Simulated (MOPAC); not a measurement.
**AM1 run of C4H6ClF (SMILES C/C(Cl)=C/CF)**

What is the vertical ionisation energy of C4H6ClF at AM1? 

Program for the calculation: MOPAC 23.2.5.

12 further runs of the same task are left out: 12 set aside as unsound or not needed.

**1. The molecule**

C4H6ClF has 12 atoms, charge 0, and is taken as a singlet. SMILES: `C/C(Cl)=C/CF`. The shape was relaxed beforehand at AM1. This is one conformer, not always the lowest.

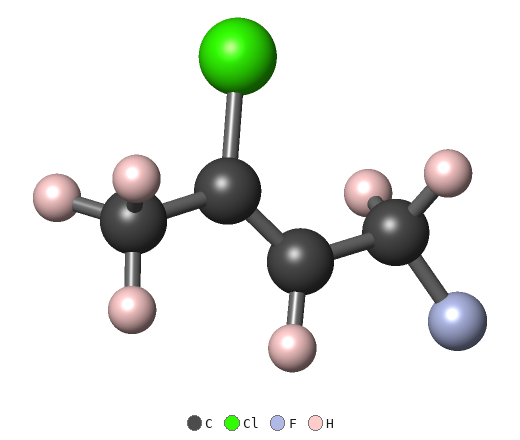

The structure, seen from a chosen angle (carbon dark grey, chlorine green, fluorine light blue, hydrogen pink).

**2. Vibrational wavenumbers at AM1**

Input file c4h6clf.mop:

```
AM1 FORCE THERMO(200,600,200) THREADS=1 AUX(PRECISION=6)
C4H6ClF

C -1.905685 1 0.093311 1 -0.475159 1
C -0.637655 1 -0.081902 1 0.267778 1
Cl -0.801966 1 -0.809353 1 1.806141 1
C 0.558036 1 0.291363 1 -0.205522 1
C 1.844221 1 0.119706 1 0.533861 1
F 2.925254 1 0.591929 1 -0.187843 1
H -2.395262 1 -0.897840 1 -0.649417 1
H -2.612886 1 0.736370 1 0.106858 1
H -1.720474 1 0.576672 1 -1.466362 1
H 0.641149 1 0.759171 1 -1.200994 1
H 2.014049 1 -0.973254 1 0.755574 1
H 1.798807 1 0.677608 1 1.513279 1
```

On the command line:

```console
$ mopac c4h6clf.mop
```

c4h6clf.out:

```text
MOPAC v23.2.5
AM1 CALCULATION RESULTS
[...]
           Empirical Formula: C4 H6 Cl F  =    12 atoms
      MOLECULAR POINT GROUP   :   Cs
[...]
 DIPOLE           X         Y         Z       TOTAL
 POINT-CHG.    -1.292     0.530     0.000     1.397
 HYBRID        -0.018     0.011     0.000     0.021
 SUM           -1.310     0.541     0.000     1.418
          GRADIENT NORM =   0.04659
[...]
          ZERO POINT ENERGY      58.516 KCAL/MOL
[...]
 FREQUENCY            67.52         C  5 -- F  6         +29.1% (890.6%)      0.0%
[...]
 FREQUENCY           126.00         C  1 -- H  8         +33.7% (478.2%)      0.6%
[...]
 FREQUENCY          3046.56         C  5 -- H 11         +49.1% ( 69.1%)     97.0%
[...]
 FREQUENCY          3052.17         C  1 -- H  9         +62.2% ( 81.3%)     99.3%
[...]
 FREQUENCY          3143.26         C  1 -- H  9         +36.5% ( 58.2%)     96.8%
[...]
 FREQUENCY          3162.24         C  4 -- H 10         +97.2% ( 99.6%)    100.0%
[...]
   TEMP. (K)   PARTITION FUNCTION   H.O.F.    ENTHALPY  HEAT CAPACITY ENTROPY
                                   KCAL/MOL   CAL/MOLE    CAL/K/MOL  CAL/K/MOL
 298.00  VIB.     0.4188D+02                  2554.0307    16.6072    15.9926
         ROT.     0.2879D+06                   888.2803     2.9808    27.9608
         INT.     0.1206D+08                  3442.3110    19.5880    43.9534
         TRA.     0.1093D+28                  1480.4672     4.9680    39.9601
         TOT.                      -58.599    4922.7782    24.5560    83.9135
 200.00  VIB.     0.9965D+01                  1179.9985    11.5155    10.4687
         ROT.     0.1583D+06                   596.1613     2.9808    26.7721
[...]
           FORCE CONSTANT IN CARTESIAN COORDINATES (Millidynes/A)
    ATOM   CHEMICAL       X               Y               Z
   NUMBER   SYMBOL  FORCE CONSTANT  FORCE CONSTANT  FORCE CONSTANT
      1       C        9.148635        8.289977        7.684789
      2       C       11.406571       11.389875        2.245239
      3      Cl        1.348709        4.130635        0.192594
      4       C       11.882178       13.422572        2.396510
      5       C        9.186778       10.767091        7.674504
      6       F        2.343143        8.652292        0.747922
      7       H        1.330108        1.659263        3.675842
      8       H        1.329406        1.658341        3.677466
      9       H        1.406290        4.705828        0.639096
     10       H        1.783851        4.663325        0.348833
[...]
 * JOB ENDED NORMALLY *
[...]
```

Run time: 0.26 s. Hardware: 1 thread of Arm Neoverse N1, shared host.

**3. The doublet cation: the energy at AM1**

Input file job.mop:

```
AM1 DISP UHF CHARGE=1 1SCF THREADS=1 AUX(PRECISION=6)
C4H6ClF, AM1

C     -1.905685 1     0.093311 1    -0.475159 1
C     -0.637655 1    -0.081902 1     0.267778 1
Cl    -0.801966 1    -0.809353 1     1.806141 1
C      0.558036 1     0.291363 1    -0.205522 1
C      1.844221 1     0.119706 1     0.533861 1
F      2.925254 1     0.591929 1    -0.187843 1
H     -2.395262 1    -0.897840 1    -0.649417 1
H     -2.612886 1     0.736370 1     0.106858 1
H     -1.720474 1     0.576672 1    -1.466362 1
H      0.641149 1     0.759171 1    -1.200994 1
H      2.014049 1    -0.973254 1     0.755574 1
H      1.798807 1     0.677608 1     1.513279 1
```

On the command line:

```console
$ mopac job.mop
```

job.out (excerpt; [...] marks lines left out):

```text
MOPAC v23.2.5
AM1 CALCULATION RESULTS
[...]
           Empirical Formula: C4 H6 Cl F  =    12 atoms
      MOLECULAR POINT GROUP   :   Cs
[...]
     SCF FIELD WAS ACHIEVED
[...]
                              SUM =        160.35941 KCAL/MOL = FINAL HEAT OF FORMATION
          TOTAL ENERGY            =      -1444.45129 EV
          ELECTRONIC ENERGY       =      -4421.11400 EV
          CORE-CORE REPULSION     =       2976.66271 EV
          COSMO AREA              =        135.92 SQUARE ANGSTROMS
          COSMO VOLUME            =        125.02 CUBIC ANGSTROMS
          IONIZATION POTENTIAL    =         16.305432 EV
          ALPHA SOMO LUMO (EV)    =        -16.305 -6.692
          BETA  SOMO LUMO (EV)    =        -17.135 -9.070
          NO. OF ALPHA ELECTRONS  =         18
          NO. OF BETA  ELECTRONS  =         17
          MOLECULAR WEIGHT        =        108.5428         POINT GROUP:  Cs
[...]
                             CARTESIAN COORDINATES
   1    C       -1.905685000     0.093311000    -0.475159000
[...]
              NET ATOMIC CHARGES AND DIPOLE CONTRIBUTIONS
  ATOM NO.   TYPE          CHARGE      No. of ELECS.   s-Pop       p-Pop
    1          C          -0.257584        4.2576     1.23164     3.02594
    2          C           0.086187        3.9138     1.26262     2.65119
    3         Cl           0.188032        6.8120     1.98578     4.82619
    4          C           0.005631        3.9944     1.27626     2.71811
    5          C          -0.007514        4.0075     1.22408     2.78344
    6          F          -0.104884        7.1049     1.92752     5.17736
    7          H           0.184573        0.8154     0.81543
    8          H           0.184395        0.8156     0.81560
    9          H           0.144349        0.8557     0.85565
   10          H           0.217249        0.7828     0.78275
   11          H           0.179777        0.8202     0.82022
   12          H           0.179789        0.8202     0.82021
 DIPOLE           X         Y         Z       TOTAL
 POINT-CHG.    -2.849     0.126    -1.090     3.053
 HYBRID        -0.010     0.015    -0.036     0.041
 SUM           -2.860     0.142    -1.126     3.077
[...]
                    (S**2)  =    0.754640
[...]
 * JOB ENDED NORMALLY *
[...]
```

Run time: 0.04 s. Hardware: 1 thread of Arm Neoverse N1, shared host.

**4. Results**

Level: AM1.

| quantity | value |
| --- | --- |
| run 2, AM1: heat of formation | -58.6 kcal/mol |
| run 2, AM1: lowest harmonic wavenumber | 68 cm⁻¹ |
| run 2, AM1: highest harmonic wavenumber | 3162 cm⁻¹ |
| run 2, AM1: zero-point energy | 244.8 kJ/mol |
| doublet cation: total energy | -53.08261 Eh |
| doublet cation: HOMO energy (over α and β) | -16.30 eV |
| doublet cation: LUMO energy (over α and β) | -9.07 eV |
| doublet cation: heat of formation | 160.4 kcal/mol |
| doublet cation: ⟨S²⟩ | 0.755 |
| vertical ionisation energy (to the doublet cation) | 9.495 eV |

In words: Removing an electron at fixed nuclei costs 9.49 eV (219 kcal/mol). All 30 modes (run 2, AM1) are real, so the shape is a minimum at this level.
